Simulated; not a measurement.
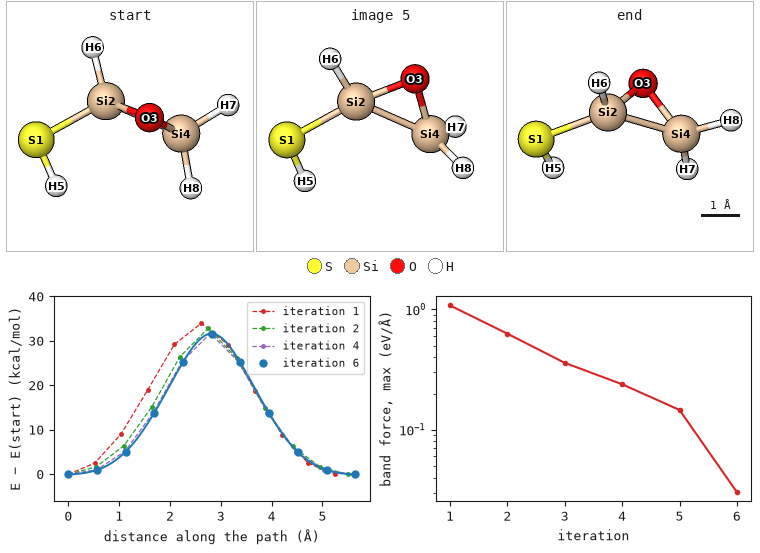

NEB run on Si₂H₄SO. Images are numbered from 0 (start) to 10 (end). The plot follows the band through its iterations. The picture is a ball-and-stick view, seen face on.

The calculation used RKS CAM-B3LYP-D4/def2-SVP.

Input
```yaml
crystal:
  periodic: [false, false, false]
  atoms:
    - { symbol: S, position_ang: [-2.100346, 1.381147, -0.024425] }
    - { symbol: Si, position_ang: [-0.028698, 0.933077, 0.12966] }
    - { symbol: O, position_ang: [0.432888, -0.312006, 1.194028] }
    - { symbol: Si, position_ang: [0.966256, -0.99093, -0.29309] }
    - { symbol: H, position_ang: [-2.477161, 0.130244, -0.36157] }
    - { symbol: H, position_ang: [0.629742, 2.236299, 0.375607] }
    - { symbol: H, position_ang: [2.431562, -1.212318, -0.383281] }
    - { symbol: H, position_ang: [0.237858, -2.222613, -0.692829] }
basis:
  gaussian: { orbitals: def2-SVP }
hamiltonian:
  xc: cam_b3lyp
  dispersion: d4
neb:
  order_check: false
  images: 9
  f_tol: 0.05
  max_iterations: 6
  initial_path: idpp
  final_atoms:
    - { symbol: S, position_ang: [-2.11032535, 1.36595296, 0.02117701] }
    - { symbol: Si, position_ang: [-0.09791714, 0.82581102, 0.43893915] }
    - { symbol: O, position_ang: [0.89209976, 0.40589426, -0.87846495] }
    - { symbol: Si, position_ang: [0.90512378, -1.08548227, -0.0200998] }
    - { symbol: H, position_ang: [-2.41364234, 0.22391176, -0.63001554] }
    - { symbol: H, position_ang: [0.42530118, 1.91812486, 1.29061456] }
    - { symbol: H, position_ang: [0.24758154, -2.2047855, -0.74249152] }
    - { symbol: H, position_ang: [2.24387957, -1.5065271, 0.46444109] }
```

Run as
```bash
dft run input.yaml --threads 2 --pin off --max-ram 3072MiB --backend cpu --events-out ev --progress --plain --runs-dir out
```

**Did the band converge, and can the barrier be trusted?**

The run is converged, with reservations. The band converged in 6 iterations. The largest component of the band force went from 1.1 to 0.03 eV/Å. The climbing image converged on the top of the path. Its curvatures weren't checked. The iteration limit was low. The first iteration put the highest image at 34.0 kcal/mol. The two ends have the same energy, and the highest point, image 5, lies 31.7 kcal/mol above the start.

The CAM-B3LYP-D4/def2-SVP path search behind this (8 atoms in its input) took 1.8 min of wall time on 2 threads of Arm Neoverse V2, with a peak memory of 0.22 GiB. The host was shared, so the time is rough. The program was a development build.
